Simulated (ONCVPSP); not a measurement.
**Pseudopotential generation for Br**

Bromine (Br, Z = 35), core [Ar], reference valence 3d10 4s1.5 4p5.5, valence charge 17. Computed at this level: ONCV potential, PBE, scalar-relativistic, made with ONCVPSP 4.0.1.

**Input**
```
# ATOM AND REFERENCE CONFIGURATION
# atsym  z   nc   nv     iexc    psfile
  Br 35.00    5    3        4      upf
#
#   n    l    f
    1    0    2.00
    2    0    2.00
    2    1    6.00
    3    0    2.00
    3    1    6.00
    3    2   10.00
    4    0    1.50
    4    1    5.50
#
# PSEUDOPOTENTIAL AND OPTIMIZATION
# lmax
    2
#
#   l,   rc,      ep,       ncon, nbas, qcut
    0    1.50    0.00    4    7    3.80
    1    1.55    0.00    4    9    5.30
    2    0.80    0.00    4    9   22.20
#
# LOCAL POTENTIAL
# lloc, lpopt,  rc(5),   dvloc0
    4    5    0.75    0.00
#
# VANDERBILT-KLEINMAN-BYLANDER PROJECTORs
# l, nproj, debl
    0    2    2.80
    1    1    3.80
    2    2    3.70
#
# MODEL CORE CHARGE
# icmod, fcfact, rcfact
    3    3.00    1.60
#
# LOG DERIVATIVE ANALYSIS
# epsh1, epsh2, depsh
   -4.00    5.00    0.02
#
# OUTPUT GRID
# rlmax, drl
    6.00    0.01
#
# TEST CONFIGURATIONS
# ncnf
    4
# nvcnf
#   n    l    f
    3
    3    2   10.00
    4    0    2.00
    4    1    5.00
#
    3
    3    2   10.00
    4    0    2.00
    4    1    4.00
#
    3
    3    2   10.00
    4    0    2.00
    4    1    3.00
#
    3
    3    2   10.00
    4    0    2.00
    4    1    4.50
#
```

Hardware: 1 CPU thread, shared host.

Run as:
```bash
oncvpsp.x < Br.dat > Br.out
```

**Output (extracts)**
```
ONCVPSP  (Optimized Norm-Conservinng Vanderbilt PSeudopotential)
scalar-relativistic version 4.0.1

#   n    l    f        energy (Ha)
    1    0    2.00    -4.8946205E+02
    2    0    2.00    -6.3719424E+01
    2    1    6.00    -5.6202483E+01
    3    0    2.00    -8.7785136E+00
    3    1    6.00    -6.4049726E+00
    3    2   10.00    -2.4805538E+00
    4    0    1.50    -7.5468369E-01
    4    1    5.50    -2.9999562E-01

Reference configufation results
  iterations    24
  all-electron total energy (Ha)   -2.60618629D+03

Begin loop to  construct optimized pseudo wave functions
and semi-local pseudopoentials for all angular momenta

   Wellstate for l =  0  n =  6
     eigenvalue =   2.0453
     asymptotic potential =   2.5453
     half-point radius =  3.5992

Calculating optimized projector #   1

 for l=   0

    Fraction of norm inside rc  0.434006
    Optimizing pswf for qcut=   3.79 a_B^-1,  ecut=   7.19 Ha
    Residual kinetic energy error=  2.21D-02 Ha

    Energy error per electron        Cutoff
         Ha          eV             Ha
         0.01000     0.27211        9.58
         0.00100     0.02721       43.31
         0.00010     0.00272       53.88
         0.00001     0.00027       66.93

Calculating optimized projector #   2

 for l=   0

    Fraction of norm inside rc  0.083347
    Optimizing pswf for qcut=   3.79 a_B^-1,  ecut=   7.19 Ha
    Residual kinetic energy error=  3.90D-02 Ha

    Energy error per electron        Cutoff
         Ha          eV             Ha
         0.01000     0.27211        9.52
         0.00100     0.02721       25.77
         0.00010     0.00272       53.09
         0.00001     0.00027       80.42

Calculating optimized projector #   1

 for l=   1

    Fraction of norm inside rc  0.284649
    Optimizing pswf for qcut=   5.30 a_B^-1,  ecut=  14.04 Ha
    Residual kinetic energy error=  3.30D-04 Ha

    Energy error per electron        Cutoff
         Ha          eV             Ha
         0.01000     0.27211        4.09
         0.00100     0.02721       11.88
         0.00010     0.00272       24.86
         0.00001     0.00027       98.81

   Wellstate for l =  2  n =  4
     eigenvalue =   1.2194
     asymptotic potential =   1.7194
     half-point radius =  1.9350

Calculating optimized projector #   1

 for l=   2

    Fraction of norm inside rc  0.803866
    Optimizing pswf for qcut=  22.21 a_B^-1,  ecut= 246.55 Ha
    Residual kinetic energy error=  1.60D-07 Ha

    Energy error per electron        Cutoff
         Ha          eV             Ha
         0.01000     0.27211      154.92
         0.00100     0.02721      181.09
         0.00010     0.00272      202.94
         0.00001     0.00027      220.16

Calculating optimized projector #   2

 for l=   2

    Fraction of norm inside rc  0.065038
    Optimizing pswf for qcut=  22.21 a_B^-1,  ecut= 246.55 Ha
    Residual kinetic energy error=  1.20D-07 Ha

    Energy error per electron        Cutoff
         Ha          eV             Ha
         0.01000     0.27211      135.92
         0.00100     0.02721      169.14
         0.00010     0.00272      195.88
         0.00001     0.00027      216.74

Construct Vanderbilt / Kleinmman-Bylander projectors

B matrix Hermiticity error, ll=   0
   1   2   -2.2529E-04

  Orthonormal projector coefficients  1.7059E+01  1.8782E+00

B matrix Hermiticity error, ll=   2
   1   2    8.6640E-04

  Orthonormal projector coefficients -3.1359E+01 -7.7290E+00

Model core correction analysis
  based on d2Exc/dn_idn_j

d2excae - all-electron derivatives

   -4.103733D-02   -5.926181D-03   -3.314067D-03
   -5.925984D-03   -3.050567D-02   -2.440809D-02
   -3.314034D-03   -2.440830D-02   -2.367435D-02

d2excps - pseudofunction derivatives with no core correction

   -6.546372D-02   -6.593150D-03   -3.218124D-03
   -6.592919D-03   -3.135931D-02   -2.493995D-02
   -3.218128D-03   -2.494042D-02   -2.392784D-02

rms 2nd derivative error    8.157584E-03

rmatch, rhocmatch    0.3229  137.2018

Teter function model core charge with specified parameters

d2excps - pseudofunction derivatives with core correction

   -5.545601D-02   -6.484153D-03   -3.205615D-03
   -6.483909D-03   -3.135279D-02   -2.493725D-02
   -3.205615D-03   -2.493772D-02   -2.392654D-02

rms 2nd derivative error    4.829145E-03

Pseudoatom total energy -151.899459

Diagnostic tests using Vanderbilt-Kleinman-Bylander pseudopotentials
  1 or more projectors used as specified by nproj input data

   l    rcore       rmatch      e in        delta e   norm test  slope test

   0   1.5024454   1.5480629  -0.7546837  -0.0000062   1.0000733   1.0001101
   0   1.5024454   1.5480629   2.0453163   0.0000026   1.0002860   1.0002860

   1   1.5573513   1.6046358  -0.2999956   0.0000002   1.0000031   0.9999502

   2   0.8016978   0.8260391  -2.4805538  -0.0000707   1.0003068   1.0003585
   2   0.8016978   0.8260391   1.2194462  -0.0000034   1.0006295   1.0006295

 Testing for bound ghosts
   n   l    E NL Schr. Eq   E Basis Diag.   E Cutoff

       0                       -3.920732     82.80  WARNING - GHOST(-)
   1   0       -0.754690       -0.751609     82.80

   2   1       -0.299995       -0.285326    123.99

   3   2       -2.480625       -2.478596    690.21

 Testing for highly-localized positive-energy ghosts
       l    <radius>/rc     E Basis Diag.   E Cutoff

       1        0.327766       -0.170385    123.99  WARNING - GHOST(+)

Test configuration 0

   n   l     f        eae           eps        diff
   1   0  2.0000 -489.46204532
   2   0  2.0000  -63.71942429
   2   1  6.0000  -56.20248300
   3   0  2.0000   -8.77851358
   3   1  6.0000   -6.40497257
   3   2 10.0000   -2.48055383   -2.48062457   -7.07D-05
   4   0  1.5000   -0.75468369   -0.75468988   -6.19D-06
   4   1  5.5000   -0.29999562   -0.29999543    1.92D-07

    Total energies and differences
      AE_ref= -2.60618629D+03  AE_tst= -2.60618629D+03  dif=  0.00D+00
      PS_ref= -1.51899459D+02  PS_tst= -1.51899459D+02  dif=  2.16D-12
      PSP excitation error= -2.16D-12

Test configuration 1

   n   l     f        eae           eps        diff
   1   0  2.0000 -489.43222259
   2   0  2.0000  -63.69027665
   2   1  6.0000  -56.17347329
   3   0  2.0000   -8.74909825
   3   1  6.0000   -6.37571341
   3   2 10.0000   -2.45184156   -2.45742415   -5.58D-03
   4   0  2.0000   -0.73992800   -0.74125761   -1.33D-03
   4   1  5.0000   -0.28883916   -0.28963079   -7.92D-04

    Total energies and differences
      AE_ref= -2.60618629D+03  AE_tst= -2.60641272D+03  dif= -2.26D-01
      PS_ref= -1.51899459D+02  PS_tst= -1.52126056D+02  dif= -2.27D-01
      PSP excitation error=  1.63D-04

Test configuration 2

   n   l     f        eae           eps        diff
   1   0  2.0000 -489.85009186
   2   0  2.0000  -64.10483209
   2   1  6.0000  -56.58846601
   3   0  2.0000   -9.16127904
   3   1  6.0000   -6.78781641
   3   2 10.0000   -2.86339271   -2.84178199    2.16D-02
   4   0  2.0000   -1.11700682   -1.11294100    4.07D-03
   4   1  4.0000   -0.64203818   -0.63963334    2.40D-03

    Total energies and differences
      AE_ref= -2.60618629D+03  AE_tst= -2.60595137D+03  dif=  2.35D-01
      PS_ref= -1.51899459D+02  PS_tst= -1.51665098D+02  dif=  2.34D-01
      PSP excitation error=  5.59D-04

Test configuration 3

psatom: WARNING lschvkbb convergence error n,l,iter=   2   1  42
ea(ii),et,emin,emax -1.036634E+00 -1.140298E+00 -1.140298E+00 -1.140298E+00
run_config: WARNING for fully non-local PS atom, stg. 2
 WARNING no output for configuration 4

Test configuration 4

   n   l     f        eae           eps        diff
   1   0  2.0000 -489.63191892
   2   0  2.0000  -63.88867311
   2   1  6.0000  -56.37204422
   3   0  2.0000   -8.94656635
   3   1  6.0000   -6.57315451
   3   2 10.0000   -2.64906866   -2.64396323    5.11D-03
   4   0  2.0000   -0.92220411   -0.92156689    6.37D-04
   4   1  4.5000   -0.45943829   -0.45912887    3.09D-04

    Total energies and differences
      AE_ref= -2.60618629D+03  AE_tst= -2.60622623D+03  dif= -3.99D-02
      PS_ref= -1.51899459D+02  PS_tst= -1.51939372D+02  dif= -3.99D-02
      PSP excitation error= -2.66D-05
```

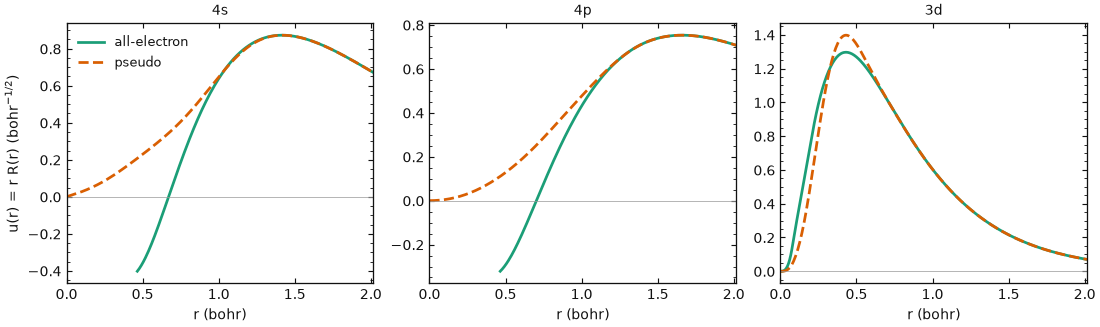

*Partial waves u(r) = r R(r), all-electron (solid) and pseudo (dashed). The innermost oscillations of some all-electron curves aren't drawn. Reference configuration 3d10 4s1.5 4p5.5.*

- Matching radii: 4s at 1.50 bohr; 4p at 1.55 bohr; 3d at 0.80 bohr. The curves merge smoothly, so the plot gives these only roughly.
- Nodes of the pseudo-waves: 4s has no node; 4p has no node; 3d has no node.
- Cutoffs needed: 181 Ha (loose) and 203 Ha (tight), as the cutoffs at which the residual kinetic energy of the hardest occupied pseudo-wave falls to 1 and 0.1 mHa per electron. The potential isn't sound: its ghost test gives GHOST(-) flagged for s at -106.7 eV; GHOST(+) flagged for p at -4.6 eV.

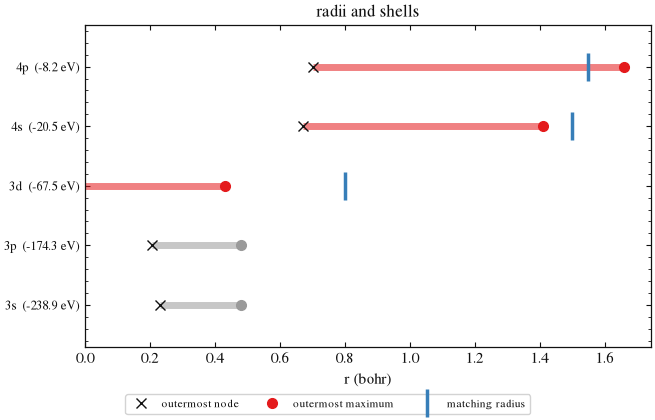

*Outer shells of the all-electron reference atom: each bar runs from the outermost node (or the nucleus) to the outermost maximum of u(r); the tick is the radius chosen for the pseudo-wave. Shells without a tick have no pseudo-wave of their own. Levels, nodes and maxima are from ld1.x, scalar-relativistic.*

- Radii against the shells: 3d: 0.80 bohr, outside the maximum; 4s: 1.50 bohr, outside the maximum; 4p: 1.55 bohr, between node and maximum.

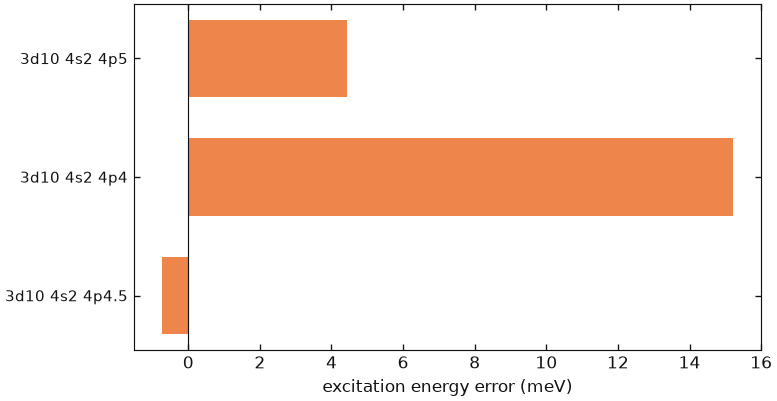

*Errors, all-electron minus pseudo, of the energies of valence configurations relative to the unpolarised reference 3d10 4s1.5 4p5.5. Not all tests gave a result: 1 of 4 tests not solved.*

- Worst configuration: 3d10 4s2 4p4 (charge +1): the error is +15 meV on an all-electron energy of +6.39 eV relative to the reference, or 0.24 %.
- Errors in meV: 3d10 4s2 4p5: +4.4; 3d10 4s2 4p4: +15; 3d10 4s2 4p4.5: -0.7.

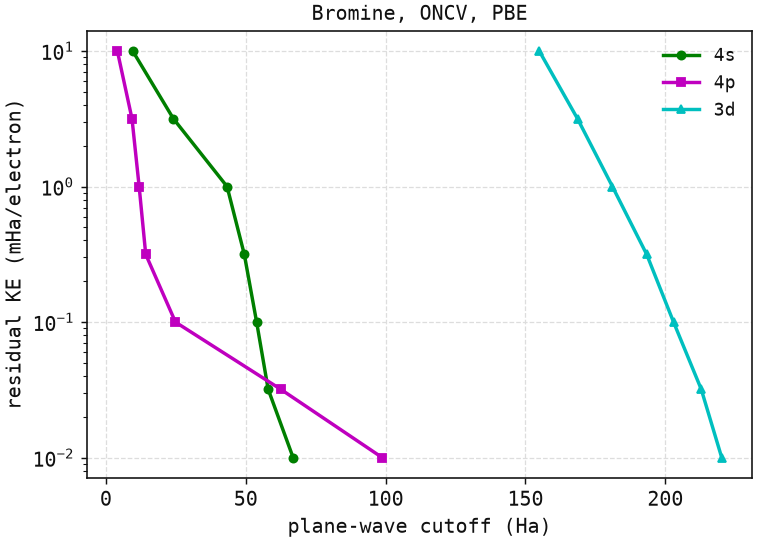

*Residual kinetic energy of the pseudo-waves (the first of each channel, and further valence shells) beyond the plane-wave cutoff, as the generator prints it.*

- Cutoffs for 1 mHa per electron: 3d: 181 Ha; 4s: 43 Ha; 4p: 12 Ha.
- Cutoffs for the occupied states: 181 Ha for 1 mHa and 203 Ha for 0.1 mHa per electron. The first is set by 3d.
- Hardest wave at 1 mHa per electron: 3d, with rc = 0.80 bohr and qcut = 22.2 1/bohr. The optimisation minimises, but can't always remove, the kinetic energy above qcut²/2 = 246.4 Ha, and a larger rc would as a rule soften the wave at some cost in transferability.

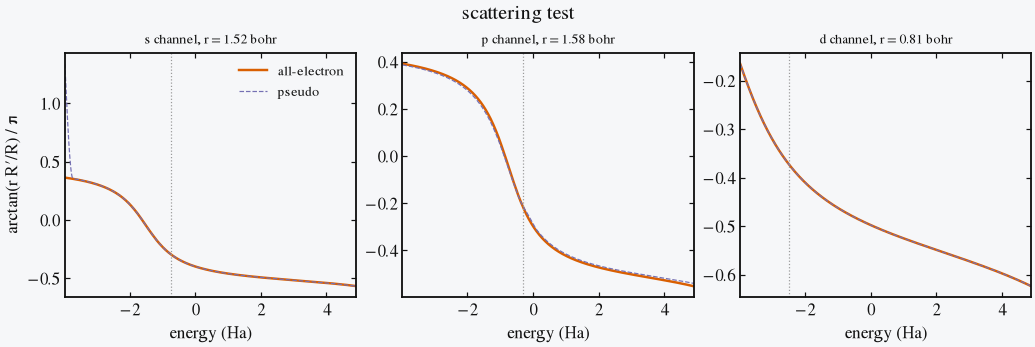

*Unwrapped phase arctan(r R′/R) in units of π against energy, all-electron (solid) and pseudo (dashed); the pseudo phase is matched to the all-electron one at the reference energy. Here R(r) is the radial function. A near-vertical step is a level narrower than the spacing of the points behind the curves. The dotted line marks the reference energy of the channel. Not drawn: f: not judged.*

- Range over which the phases agree within 0.05 rad: s: from about -3.8 Ha upwards; p: up to about -0.2 Ha; d: over the whole range drawn.
- Ghost states: Going away from the reference energies, the phases part by more than π/2 in: s at about -3.9 Ha (below its reference energy, pseudo phase higher, at the flagged ghost). Such a step is either a state that only one of the two atoms has or an ordinary level shifted in energy. The separate test gives: GHOST(-) flagged for s at -106.7 eV; GHOST(+) flagged for p at -4.6 eV.

**Results in brief**

- outcome: generated, with a ghost state
- cutoffs needed: 181 Ha and 203 Ha (the cutoffs at which the residual kinetic energy of the hardest occupied pseudo-wave falls to 1 and 0.1 mHa per electron)
- ghost test: GHOST(-) flagged for s at -106.7 eV; GHOST(+) flagged for p at -4.6 eV
- configuration tests: 1 of 4 tests not solved
- rms error of d²Exc/dni dnj: 8.16 mHa without and 4.83 mHa with the model core
- largest excitation error among the tests solved: +15 meV (all-electron minus pseudo) for 3d10 4s2 4p4
- range over which the phases arctan(r R′/R) at the test radius agree within 0.05 rad (a looser test near the poles than one of phase shifts): s: from about -3.8 Ha upwards; p: up to about -0.2 Ha; d: over the whole range computed; f: not judged, local potential alone
- wall time: 3.2 s

**Remarks**

The potential has a bound ghost state, so it can't be used as it stands. Warnings of the program, in the generation or the tests: psatom: WARNING lschvkbb convergence error n,l,iter= 2 1 42.
